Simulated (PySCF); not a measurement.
## Run report: C4H10FSi (charge +1), spin–spin coupling calculation

The run: spin–spin coupling calculation of C4H10FSi, charge +1, SMILES C[Si+](C)CCF. Method and program: PBE0/6-31G* indirect spin-spin coupling, non-relativistic, IEF-PCM chloroform (PySCF 2.14.0).

The geometry comes from this level: GFN2-xTB. It belongs to a series of runs on one base structure; here: solvent chloroform; PBE0/6-31G*. Figures and captions count atoms from 1; the log counts them from 0 in places.

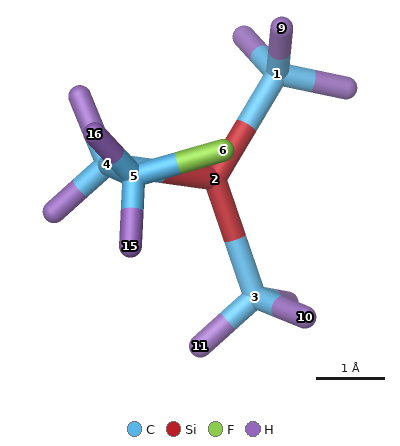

Figure 1. The input geometry (stick view, seen at a tilt; atoms are numbered from 1 in the order of the input). Bond lengths as drawn: C–C 1.53 Å, C–F 1.38 Å, C–H 1.09 Å and C–Si 1.88 to 1.90 Å.

The input
```
{"job": {"kind": "j", "xc": "PBE0", "basis": "6-31G*", "solvent": "chloroform"}, "charge": 1, "multiplicity": 1}
C     -1.473568    -1.454639     0.742719
Si    -0.644193    -0.012611    -0.129335
C     -1.232846     1.772726    -0.067269
C      1.001917    -0.380268    -1.013972
C      2.115231    -0.013690    -0.025810
F      1.614841    -0.177031     1.253310
H     -2.241798    -1.121124     1.440334
H     -1.948221    -2.137483     0.037378
H     -0.742290    -2.033780     1.310649
H     -0.924857     2.246284     0.866478
H     -0.825261     2.372033    -0.883930
H     -2.319566     1.842352    -0.114662
H      1.139885     0.174601    -1.942368
H      1.068346    -1.442163    -1.264966
H      2.414781     1.033589    -0.104312
H      2.989998    -0.659849    -0.115655
```

The first line tells a small driver script what to run in PySCF; the rest is the geometry in Å.

Run on 1 CPU thread, shared host.

Run as:
```bash
OMP_NUM_THREADS=1 python <driver script> task.json out
```

What the program printed
```
coarse grid: 13256 points
cycle   1  E = -547.1189213185  dE =  4.837e-01  |g| = 5.889e-01  |ddm| = 3.275e+00
cycle   2  E = -547.0983174963  dE =  2.060e-02  |g| = 7.005e-01  |ddm| = 1.059e+00
cycle   3  E = -547.1956072387  dE = -9.729e-02  |g| = 8.344e-02  |ddm| = 5.656e-01
cycle   4  E = -547.1967937822  dE = -1.187e-03  |g| = 2.432e-02  |ddm| = 7.886e-02
cycle   5  E = -547.1969318067  dE = -1.380e-04  |g| = 3.154e-03  |ddm| = 2.041e-02
cycle   6  E = -547.1969342495  dE = -2.443e-06  |g| = 7.901e-04  |ddm| = 4.339e-03
final grid: 122088 points
cycle   7  E = -547.1509447574  dE = -2.108e-05  |g| = 9.762e-03  |ddm| = 1.759e-02
cycle   8  E = -547.1509359162  dE =  8.841e-06  |g| = 1.210e-02  |ddm| = 1.606e-02
cycle   9  E = -547.1509675542  dE = -3.164e-05  |g| = 1.252e-03  |ddm| = 8.624e-03
cycle  10  E = -547.1509678373  dE = -2.830e-07  |g| = 1.228e-04  |ddm| = 9.663e-04
cycle  11  E = -547.1509678401  dE = -2.816e-09  |g| = 3.565e-05  |ddm| = 1.371e-04
cycle  12  E = -547.1509678405  dE = -3.691e-10  |g| = 1.009e-05  |ddm| = 5.100e-05
```

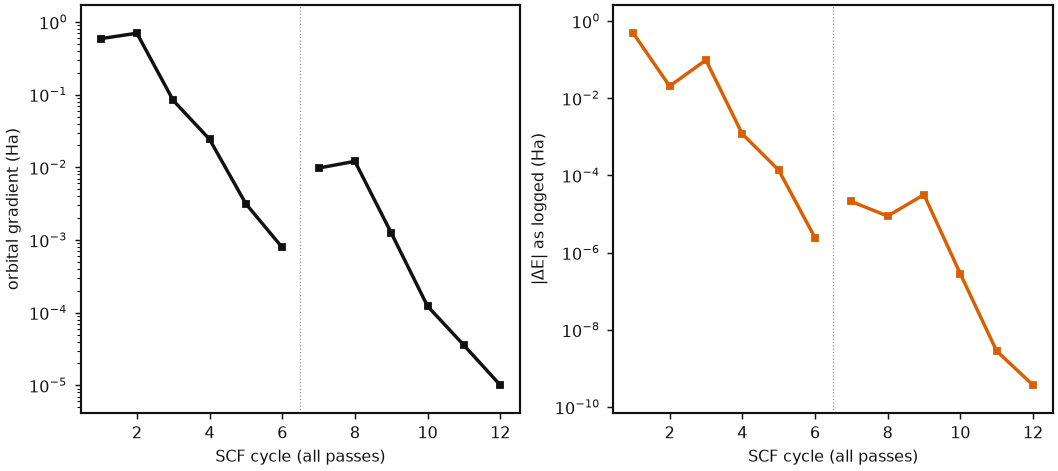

Figure 2. Convergence of the self-consistent field: orbital gradient and size of the energy change against the SCF cycle. The dotted line marks the change from a coarse to the final integration grid. The first 6 cycles use a coarse grid, the final grid takes over at cycle 7, and the field converges after 12 cycles in all.

```
converged SCF energy = -547.1509678405

Indirect spin-spin couplings (Hz)
  i      j    bonds     total        FC       PSO       DSO        SD
  0 C    1 Si   1    -49.206   -54.035     5.369    -0.080    -0.460
  0 C    2 C    2      3.528     3.834    -0.255    -0.051         -
  0 C    3 C    2      3.158     3.370    -0.191    -0.022         -
  0 C    4 C    3     -0.250    -0.218     0.009    -0.041         -
  0 C    5 F    4      2.097     1.719    -0.064     0.070     0.372
  0 C    6 H    1    141.076   139.297     1.144     0.635         -
  0 C    7 H    1    140.253   138.395     1.212     0.646         -
  0 C    8 H    1    144.392   142.583     1.133     0.676         -
  0 C    9 H    3     -0.651    -0.496     0.016    -0.171         -
  0 C   10 H    3      3.568     3.857     0.097    -0.386         -
  0 C   11 H    3     -0.510    -0.385    -0.064    -0.061         -
  0 C   12 H    3      1.711     1.938     0.121    -0.347         -
  0 C   13 H    3      0.026     0.057    -0.101     0.070         -
  0 C   15 H    4      0.778     0.882     0.104    -0.209         -
  1 Si   2 C    1    -45.939   -50.793     5.401    -0.079    -0.469
  1 Si   3 C    1    -50.168   -52.804     3.583    -0.106    -0.842
  1 Si   4 C    2      2.665     2.355     0.219    -0.018     0.108
  1 Si   5 F    3    -30.002   -18.770   -10.803    -0.174    -0.255
  1 Si   6 H    2      6.930     5.840     1.067     0.107    -0.085
  1 Si   7 H    2     -0.681    -0.624     0.220     0.105    -0.382
  1 Si   8 H    2      1.729     1.172     0.663     0.080    -0.186
  1 Si   9 H    2     -1.434    -1.228     0.145     0.083    -0.435
  1 Si  10 H    2      4.792     3.656     1.093     0.107    -0.065
  1 Si  11 H    2      4.178     3.519     0.727     0.109    -0.176
  1 Si  12 H    2      5.937     5.606     0.470     0.089    -0.228
  1 Si  13 H    2      5.493     4.780     0.774     0.055    -0.117
  1 Si  14 H    3      0.178    -0.092     0.108     0.068     0.095
  1 Si  15 H    3    -10.405   -10.380    -0.272     0.276    -0.029
  2 C    3 C    2      3.967     4.196    -0.205    -0.024         -
  2 C    4 C    3     -0.340    -0.306    -0.020    -0.013         -
  2 C    5 F    4      0.456    -0.195     0.577    -0.027     0.102
  2 C    6 H    3     -0.136    -0.034    -0.089    -0.014         -
  2 C    7 H    3      0.212     0.419     0.072    -0.279         -
  2 C    8 H    3      2.168     2.415     0.084    -0.332         -
  2 C    9 H    1    139.951   138.065     1.228     0.658         -
  2 C   10 H    1    145.138   143.388     1.114     0.636         -
  2 C   11 H    1    140.377   138.570     1.181     0.626         -
  2 C   12 H    3     -0.358    -0.290    -0.054    -0.013         -
  2 C   13 H    3      3.399     3.661     0.117    -0.379         -
  2 C   15 H    4      0.579     0.716     0.168    -0.305         -
  3 C    4 C    1     43.401    43.727    -0.573     0.247         -
  3 C    5 F    2     27.010    28.649    -2.233     0.038     0.555
  3 C    6 H    3      4.160     4.420     0.100    -0.360         -
  3 C    7 H    3     -0.799    -0.692    -0.031    -0.076         -
  3 C    8 H    3     -0.630    -0.581    -0.076     0.028         -
  3 C    9 H    3      0.417     0.578     0.022    -0.183         -
  3 C   10 H    3      0.171     0.215    -0.118     0.074         -
  3 C   11 H    3      1.958     2.201     0.079    -0.322         -
  3 C   12 H    1    146.306   144.555     0.853     0.898         -
  3 C   13 H    1    148.390   146.606     0.862     0.921         -
  3 C   14 H    2     -0.120    -0.033     0.018    -0.106         -
  3 C   15 H    2      0.355     0.384     0.104    -0.133         -
  4 C    5 F    1   -152.372  -209.947    36.358     0.857    20.361
  4 C    6 H    4     -0.161    -0.024     0.146    -0.283         -
  4 C    9 H    4      0.389     0.418    -0.012    -0.018         -
  4 C   11 H    4     -0.151     0.006     0.126    -0.283         -
  4 C   12 H    2     -2.548    -2.661     0.117    -0.005         -
  4 C   13 H    2     -6.089    -5.937    -0.140    -0.012         -
  4 C   14 H    1    166.525   165.913    -0.423     1.035         -
  4 C   15 H    1    168.841   168.314    -0.480     1.007         -
  5 F    7 H    5      5.890     6.459     0.249    -0.765    -0.053
  5 F    8 H    5      3.417     3.420    -1.065     1.097    -0.035
  5 F    9 H    5      3.347     3.205    -0.408     0.484     0.067
  5 F   10 H    5      0.572     0.698     0.433    -0.456    -0.103
  5 F   11 H    5     -0.346     0.045     0.479    -0.901     0.030
  5 F   12 H    3     42.822    45.276    -0.335    -1.790    -0.328
  5 F   13 H    3     -1.618    -1.441     0.779    -0.692    -0.264
  5 F   14 H    2     45.130    42.163     7.102    -0.826    -3.309
  5 F   15 H    2     50.293    45.999     8.247    -0.937    -3.017
  6 H    7 H    2    -20.154   -19.271     1.566    -2.449         -
  6 H    8 H    2    -17.638   -16.760     1.472    -2.350         -
  6 H   10 H    4     -0.621     0.066     0.541    -1.228         -
  6 H   11 H    4      0.242     0.084    -0.353     0.511         -
  6 H   12 H    4     -0.318     0.553     0.669    -1.540         -
  6 H   13 H    4     -0.407     0.234     0.566    -1.207         -
  6 H   14 H    5     -0.562     0.016     0.547    -1.125         -
  6 H   15 H    5     -0.275     0.266     0.623    -1.164         -
  7 H    8 H    2    -21.935   -21.108     1.506    -2.334         -
  7 H    9 H    4     -0.306     0.459     0.568    -1.334         -
  7 H   10 H    4      0.516     1.265     0.475    -1.224         -
  7 H   11 H    4     -0.151     0.163     0.140    -0.455         -
  7 H   12 H    4     -0.178     0.331     0.366    -0.875         -
  7 H   13 H    4      0.222     0.067    -0.341     0.496         -
  7 H   14 H    5     -0.642    -0.010     0.640    -1.272         -
  7 H   15 H    5     -0.606    -0.221     0.440    -0.825         -
  8 H    9 H    4      0.931     1.438     0.264    -0.772         -
  8 H   10 H    4     -1.152    -0.262     0.611    -1.502         -
  8 H   11 H    4     -0.304     0.380     0.512    -1.196         -
  8 H   12 H    4     -0.271     0.400     0.627    -1.299         -
  8 H   13 H    4      0.357     0.111    -0.445     0.691         -
  8 H   14 H    5     -0.498    -0.020     0.612    -1.089         -
  8 H   15 H    5     -0.257    -0.143     0.158    -0.272         -
  9 H   10 H    2    -20.348   -19.498     1.505    -2.355         -
  9 H   11 H    2    -21.756   -20.911     1.538    -2.383         -
  9 H   12 H    4      0.173     0.610     0.347    -0.784         -
  9 H   13 H    4     -1.533    -0.699     0.667    -1.502         -
  9 H   14 H    5      0.162    -0.021    -0.348     0.531         -
  9 H   15 H    5     -0.194     0.272     0.596    -1.062         -
 10 H   11 H    2    -17.690   -16.766     1.545    -2.470         -
 10 H   12 H    4      0.467     0.078    -0.597     0.986         -
 10 H   13 H    4     -0.602    -0.021     0.524    -1.105         -
 10 H   14 H    5      0.280     0.001    -0.452     0.731         -
 10 H   15 H    5     -0.440    -0.030     0.534    -0.945         -
 11 H   12 H    4     -0.670    -0.165     0.388    -0.894         -
 11 H   13 H    4      1.018     1.831     0.570    -1.383         -
 11 H   14 H    5     -0.402     0.032     0.441    -0.875         -
 11 H   15 H    5     -0.943    -0.311     0.711    -1.343         -
 12 H   13 H    2    -18.528   -17.905     1.278    -1.901         -
 12 H   14 H    3      5.688     5.626    -0.272     0.334         -
 12 H   15 H    3     -0.147     0.382     0.642    -1.171         -
 13 H   14 H    3      9.860    10.901     1.437    -2.478         -
 13 H   15 H    3     10.249    10.195    -0.366     0.420         -
 14 H   15 H    2    -12.165   -11.156     1.180    -2.189         -
```

Results in brief

```csv
quantity,value
outcome,converged
total energy,−547.150968 hartree
HOMO,−10.36 eV
LUMO,−3.85 eV
wall time,18 s
peak memory,0.66 GiB
```

Notes

Settings chosen away from the usual ones: solvent chloroform; PBE0/6-31G*.

Hardware: one thread of Arm Neoverse V1. The machine was shared with other jobs.
